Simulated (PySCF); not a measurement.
# What a change does: NMR shielding calculation on C5H13NSi

System: C5H13NSi, SMILES CC[C@H]1C[Si@@H](N)C1.
Method of run A: GIAO PBE0/pcSseg-1 NMR shielding, non-relativistic, gas phase (PySCF 2.14.0).

The geometry comes from this level: GFN2-xTB. Text and figures count atoms from 1; the logs count them from 0 in places.

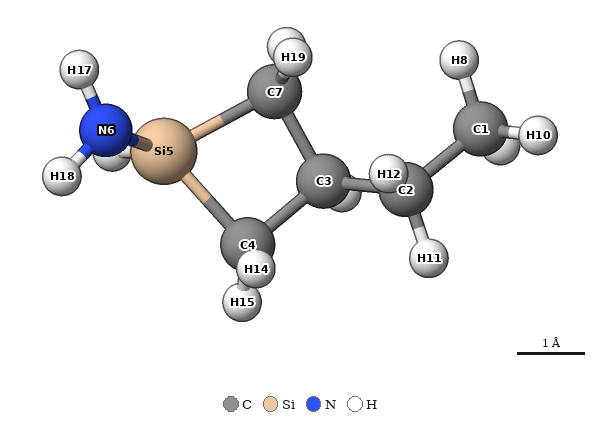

Fig. 1: The structure as given in the input (ball-and-stick view, seen at a tilt; atoms are numbered from 1 in the order of the input).

Input, run A:
```
{"job": {"kind": "nmr", "xc": "PBE0", "basis": "pcSseg-1"}, "charge": 0, "multiplicity": 1}
C     -2.752541     0.316025    -0.052245
C     -1.578130    -0.653126    -0.125103
C     -0.352069    -0.131523     0.611218
C      0.841598    -1.111852     0.620749
Si     2.036800     0.307177     0.204080
N      2.912693     0.063747    -1.263171
C      0.322586     1.094275    -0.043579
H     -2.479447     1.278719    -0.478212
H     -3.052374     0.473024     0.982224
H     -3.606904    -0.073489    -0.602095
H     -1.874108    -1.612089     0.309801
H     -1.315957    -0.829907    -1.171481
H     -0.632794     0.111946     1.639386
H      0.748755    -1.852479    -0.170834
H      0.960676    -1.646391     1.559451
H      2.800626     0.832522     1.346629
H      3.270299     0.878584    -1.736261
H      3.612052    -0.661875    -1.274555
H      0.034453     1.191553    -1.088386
H      0.098636     2.035837     0.451174
```

The first line tells a small driver script what to run in PySCF; the rest is the geometry in Å.

Launched with:
```bash
OMP_NUM_THREADS=1 python <driver script> task.json out
```

Hardware: 1 CPU thread, shared host.

Output (run A):
```
coarse grid: 16176 points
cycle   1  E = -542.0102189052  dE =  6.574e-01  |g| = 6.130e-01  |ddm| = 3.877e+00
cycle   2  E = -541.9521858394  dE =  5.803e-02  |g| = 7.852e-01  |ddm| = 1.361e+00
cycle   3  E = -542.1042160868  dE = -1.520e-01  |g| = 5.254e-02  |ddm| = 8.527e-01
cycle   4  E = -542.1047666295  dE = -5.505e-04  |g| = 2.467e-02  |ddm| = 7.633e-02
cycle   5  E = -542.1049056690  dE = -1.390e-04  |g| = 4.527e-03  |ddm| = 2.116e-02
cycle   6  E = -542.1049104727  dE = -4.804e-06  |g| = 8.514e-04  |ddm| = 5.241e-03
final grid: 148800 points
cycle   7  E = -542.1444102690  dE = -4.663e-05  |g| = 9.815e-03  |ddm| = 3.263e-02
cycle   8  E = -542.1443950696  dE =  1.520e-05  |g| = 1.257e-02  |ddm| = 2.113e-02
cycle   9  E = -542.1444346756  dE = -3.961e-05  |g| = 6.747e-04  |ddm| = 1.225e-02
cycle  10  E = -542.1444347699  dE = -9.427e-08  |g| = 2.473e-04  |ddm| = 8.684e-04
cycle  11  E = -542.1444347841  dE = -1.428e-08  |g| = 4.285e-05  |ddm| = 1.998e-04
cycle  12  E = -542.1444347846  dE = -4.162e-10  |g| = 1.043e-05  |ddm| = 6.091e-05
converged SCF energy = -542.1444347846

GIAO shielding tensors (ppm)
atom      isotropic    diamagn.    paramagn.     s11        s22        s33       span
  0 C      172.653     246.355     -73.702    158.468    171.786    187.705     29.238
  1 C      147.094     247.085     -99.992    133.302    139.150    168.830     35.528
  2 C      154.189     252.220     -98.031    144.096    152.645    165.826     21.730
  3 C      163.041     253.962     -90.921    144.648    156.688    187.786     43.137
  4 Si     367.178     880.717    -513.538    335.770    349.758    416.007     80.237
  5 N      248.795     312.873     -64.078    219.535    259.383    267.467     47.932
  6 C      164.103     254.437     -90.333    148.455    156.147    187.708     39.253
  7 H       30.601      30.558       0.043     25.849     30.813     35.140      9.291
  8 H       31.028      29.677       1.351     26.719     28.868     37.497     10.777
  9 H       30.630      27.924       2.706     25.912     27.647     38.331     12.418
 10 H       30.032      31.695      -1.663     25.081     29.623     35.390     10.309
 11 H       30.463      32.754      -2.291     26.472     30.950     33.966      7.494
 12 H       29.808      35.071      -5.263     26.792     28.900     33.731      6.939
 13 H       30.739      33.011      -2.272     27.333     29.864     35.019      7.686
 14 H       30.165      31.845      -1.680     26.261     27.712     36.523     10.262
 15 H       26.101      29.525      -3.424     21.832     25.172     31.299      9.467
 16 H       31.375      28.797       2.578     24.393     27.126     42.606     18.214
 17 H       31.373      28.375       2.998     24.412     27.076     42.631     18.218
 18 H       30.918      33.641      -2.724     27.286     30.562     34.906      7.621
 19 H       30.175      32.546      -2.371     26.233     28.223     36.069      9.836
```

The input of run B differs as follows (lines with − go, lines with + come):
```diff
-"basis": "pcSseg-1"
+"basis": "IGLO-II"
+"pop": false
+"scf": {"damp": 0.3}
+"grid": 3
```

Predict how the results change.

The total energy of run B is 61.6 kcal/mol lower, which measures the change of settings and not a stability. The dipole moment goes from 1.33 to 1.27 D. Of all shieldings, the largest change is that of C1, by +2.3 ppm. The number of SCF iterations is the same. The basis functions go from 191 to 245.

Output (run B):
```
damping 0.30 in the first 6 cycles
final grid: 231176 points
cycle   1  E = -542.1477842722  dE =  6.393e-01  |g| = 6.306e-01  |ddm| = 3.249e+00
cycle   2  E = -542.2069000403  dE = -5.912e-02  |g| = 3.946e-01  |ddm| = 7.766e-01
cycle   3  E = -542.2278752900  dE = -2.098e-02  |g| = 2.517e-01  |ddm| = 4.974e-01
cycle   4  E = -542.2363470694  dE = -8.472e-03  |g| = 1.656e-01  |ddm| = 3.309e-01
cycle   5  E = -542.2398953554  dE = -3.548e-03  |g| = 1.102e-01  |ddm| = 2.184e-01
cycle   6  E = -542.2373646862  dE =  2.531e-03  |g| = 1.524e-01  |ddm| = 2.096e-01
cycle   7  E = -542.2326760565  dE =  4.689e-03  |g| = 2.119e-01  |ddm| = 2.845e-01
cycle   8  E = -542.2426413602  dE = -9.965e-03  |g| = 4.191e-03  |ddm| = 1.600e-01
cycle   9  E = -542.2426454563  dE = -4.096e-06  |g| = 1.141e-03  |ddm| = 3.866e-03
cycle  10  E = -542.2426457254  dE = -2.692e-07  |g| = 3.252e-04  |ddm| = 1.060e-03
cycle  11  E = -542.2426457497  dE = -2.426e-08  |g| = 5.506e-05  |ddm| = 3.037e-04
cycle  12  E = -542.2426457504  dE = -7.515e-10  |g| = 9.528e-06  |ddm| = 6.241e-05
converged SCF energy = -542.2426457504

GIAO shielding tensors (ppm)
atom      isotropic    diamagn.    paramagn.     s11        s22        s33       span
  0 C      174.992     241.649     -66.657    160.815    173.762    190.400     29.584
  1 C      149.014     241.293     -92.279    134.840    141.353    170.848     36.008
  2 C      155.250     243.322     -88.072    144.590    153.690    167.470     22.881
  3 C      164.745     248.892     -84.148    145.546    158.501    190.187     44.641
  4 Si     368.316     882.354    -514.038    336.942    350.207    417.801     80.859
  5 N      249.217     307.512     -58.295    221.990    260.302    265.357     43.367
  6 C      165.572     248.881     -83.309    149.836    157.111    189.768     39.932
  7 H       30.996      30.094       0.902     26.292     31.277     35.419      9.127
  8 H       31.468      29.789       1.679     27.223     29.366     37.817     10.594
  9 H       31.097      28.820       2.278     26.393     28.355     38.543     12.151
 10 H       30.322      31.199      -0.876     25.406     30.088     35.473     10.066
 11 H       30.729      31.954      -1.225     26.658     31.202     34.325      7.668
 12 H       30.053      33.022      -2.970     27.037     29.122     33.999      6.963
 13 H       31.059      32.591      -1.532     27.712     30.260     35.205      7.492
 14 H       30.532      31.682      -1.150     26.561     28.311     36.725     10.163
 15 H       25.973      30.106      -4.133     21.872     25.135     30.913      9.041
 16 H       32.080      28.726       3.354     25.485     28.200     42.554     17.068
 17 H       32.076      28.356       3.720     25.503     28.157     42.568     17.064
 18 H       31.186      33.029      -1.843     27.556     30.904     35.098      7.542
 19 H       30.485      32.046      -1.561     26.477     28.749     36.229      9.753
```

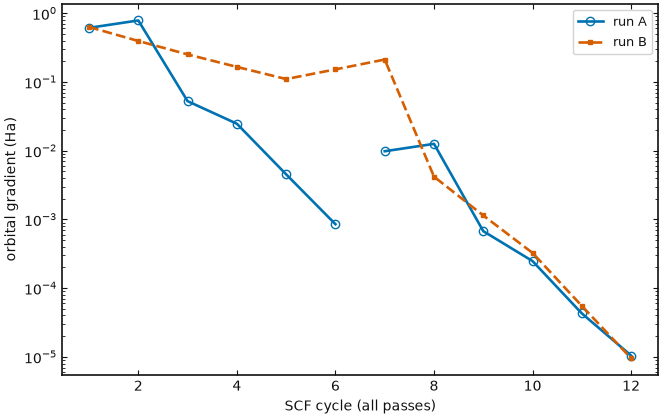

Fig. 2: Convergence of the two runs: orbital gradient against the SCF cycle. A break in a curve parts two SCF passes (coarse and final grid). Run A takes 12 cycles in all, and run B takes 12.

The two runs side by side:

| quantity | run A | run B |
| --- | --- | --- |
| outcome | converged | converged |
| total energy (hartree) | −542.144435 | −542.242646 |
| HOMO (eV) | −7.08 | −7.05 |
| LUMO (eV) | 1.11 | 1.13 |
| dipole moment (D) | 1.33 | 1.27 |
| shielding of C1 (ppm) | 172.7 | 175.0 |
| shielding of C2 (ppm) | 147.1 | 149.0 |
| shielding of C3 (ppm) | 154.2 | 155.2 |
| shielding of C4 (ppm) | 163.0 | 164.7 |
| shielding of Si5 (ppm) | 367.2 | 368.3 |
| shielding of C7 (ppm) | 164.1 | 165.6 |
| shielding of H17 (ppm) | 31.4 | 32.1 |
| SCF iterations | 12 | 12 |
| basis functions | 191 | 245 |
| wall time (shared host) | 48 s | 87 s |

Hardware for the timed runs behind this: one thread of Arm Neoverse N1. The machines were shared with other jobs.
